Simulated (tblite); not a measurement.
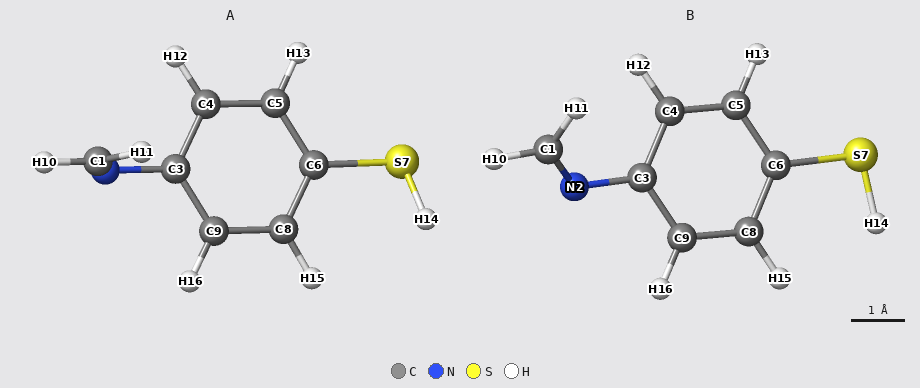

Two geometries of C7H7NS, drawn at one scale. One is the start of a relaxation, the other its converged end. Style: ball-and-stick. Shown at a tilt.

All numbers below come from GFN2-xTB geometry optimisation, gas phase (tblite). 

Question: Which geometry has the lower energy?

Answer: Structure B is the relaxed one. The energy falls by 22.4 kJ/mol in 101 geometry steps. The atom that moves furthest after the best rigid fit is H11 (1.00 Å). Largest moves by element: H 1.00 Å, N 0.42 Å, C 0.32 Å, S 0.13 Å. Near-neighbour distances that change, for instance: C1–H10 1.114 → 1.080 Å, N2–C3 1.414 → 1.383 Å, C1–N2 1.283 → 1.255 Å, C4–C5 1.398 → 1.379 Å. Bond angles that change, for instance: C1–N2–C3 115.3° → 123.5°, N2–C3–C4 119.2° → 122.7°, N2–C3–C9 120.7° → 118.2°. Groups turn about N2–C3 by about 45°, C6–S7 by about 30°. Cost: 0.56 s on 1 thread of Arm Neoverse V2 (shared host).
